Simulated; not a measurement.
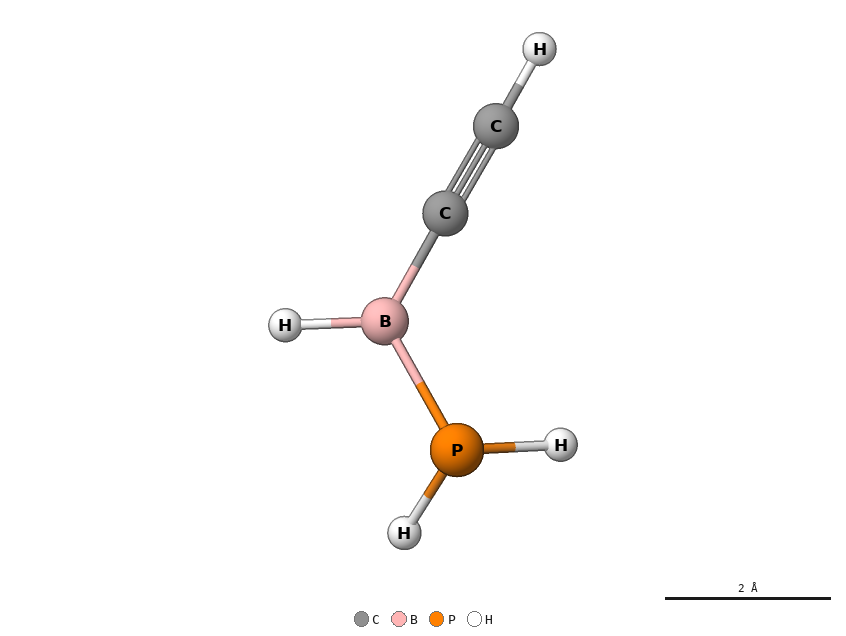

Simulated data, not a measurement (program: the program).

Double and triple bonds are drawn as two and three sticks.

Identify the structure.

Formula C2H4BP. As SMILES it reads `C#CBP`. It has no ring. Among its groups: alkyne, B–H bond. The point group is C1. Coordination: 2 C linear; 1 B trigonal planar; 1 P trigonal pyramidal.

The run behind this (8 atoms in its input) took 10 s (wall time) on 2 threads of Arm Neoverse V1. The host was shared, and the program was a development build.
